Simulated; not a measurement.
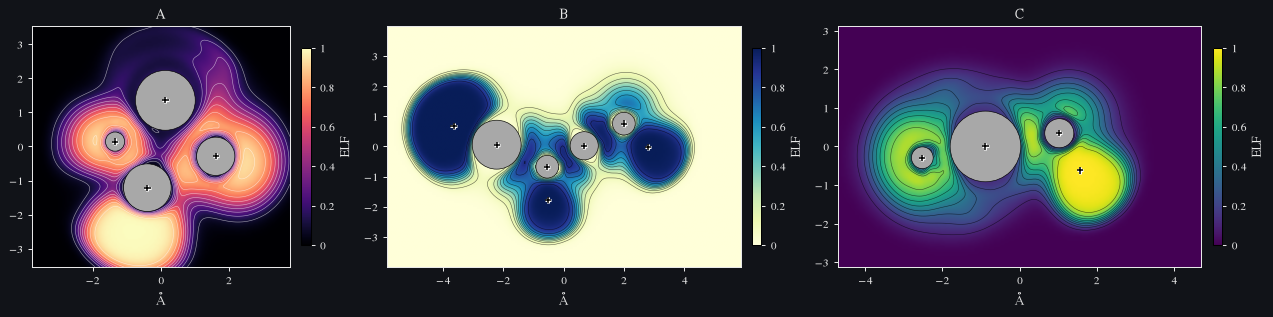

The ELF of 3 systems, each on a plane through atoms (crosses mark nuclei in the plane; grey discs cover the cores).

The calculation used isolated molecule in a Gaussian basis; Kohn-Sham density functional theory, functional PBE0.

System 1: C$_{2}$H$_{5}$AlB (charge +1), the plane of atoms Al3, C2 and H9. Geometry: B3LYP-D3(BJ)/def2-SVP.

```yaml
atoms:
  - { symbol: C, position_ang: [-0.5034, -1.0393, 0.4507] }
  - { symbol: C, position_ang: [1.8902, -2.3136, -0.6178] }
  - { symbol: Al, position_ang: [3.6035, -2.1310, -0.0060] }
  - { symbol: B, position_ang: [0.7361, -1.6960, -0.0980] }
  - { symbol: H, position_ang: [-0.4579, 0.0611, 0.3923] }
  - { symbol: H, position_ang: [-0.7226, -1.3496, 1.4860] }
  - { symbol: H, position_ang: [-1.3550, -1.3664, -0.1786] }
  - { symbol: H, position_ang: [5.0640, -1.9821, 0.5063] }
  - { symbol: H, position_ang: [1.7664, -2.9820, -1.4871] }
```

System 2: OSSiZn (SMILES [O]1[Si]2=[S+][Zn-]12), the molecular plane. Geometry: PBE0-D3(BJ)/pcseg-1.

```xyz
4

O    -1.1553    0.0174    1.0076
S     0.4975    0.0600   -1.4780
Si   -0.3408    1.2114    0.2086
Zn   -0.6641   -1.3490   -0.2317
```

System 3: CH$_{3}$GaO (SMILES [CH3][Ga+][O-]), the plane of atoms Ga2, C1 and H4. Geometry: PBE-D3(BJ)/def2-SVP.

```yaml
atoms:
  - { symbol: C, position_ang: [-0.7967, -0.0823, -0.6976] }
  - { symbol: Ga, position_ang: [0.7254, -0.0090, 0.5086] }
  - { symbol: O, position_ang: [2.0281, 0.0537, 1.5410] }
  - { symbol: H, position_ang: [-1.7275, -0.1898, -0.1086] }
  - { symbol: H, position_ang: [-0.6860, -0.9491, -1.3768] }
  - { symbol: H, position_ang: [-0.8401, 0.8505, -1.2917] }
```

> Match each panel to its system.

Panel A is system 2, OSSiZn: the plane holds O, S, Si and Zn. Si–O (1.65 Å): the ELF peaks at about 0.85 between the atoms, as expected for a shared but strongly polarised pair. Panel B is system 1, C$_{2}$H$_{5}$AlB: the plane holds C, Al, B and H. C–B (1.41 Å): the ELF peaks at about 0.90 between the atoms (localised, covalent bonding). Panel C is system 3, CH$_{3}$GaO: the plane holds C, Ga, O and H. Ga–O (1.66 Å): the ELF peaks at about 0.75 in the valence shell of O, 0.5 Å from its nucleus, and is about 0.25 at the midpoint.

Time and hardware: 3 timed runs behind this (inputs of 4 to 9 atoms) needed 7.8 to 24 s of wall time each, on 1 to 2 threads of Intel Xeon at 2.5 GHz (Skylake/Cascade Lake). Launch command of the longest: `dft run input.yaml --threads 1 --pin off --max-ram 2610MiB --events-out events.jsonl --progress --plain --runs-dir runs`. The hosts were shared, so the times are rough. The program was a development build.
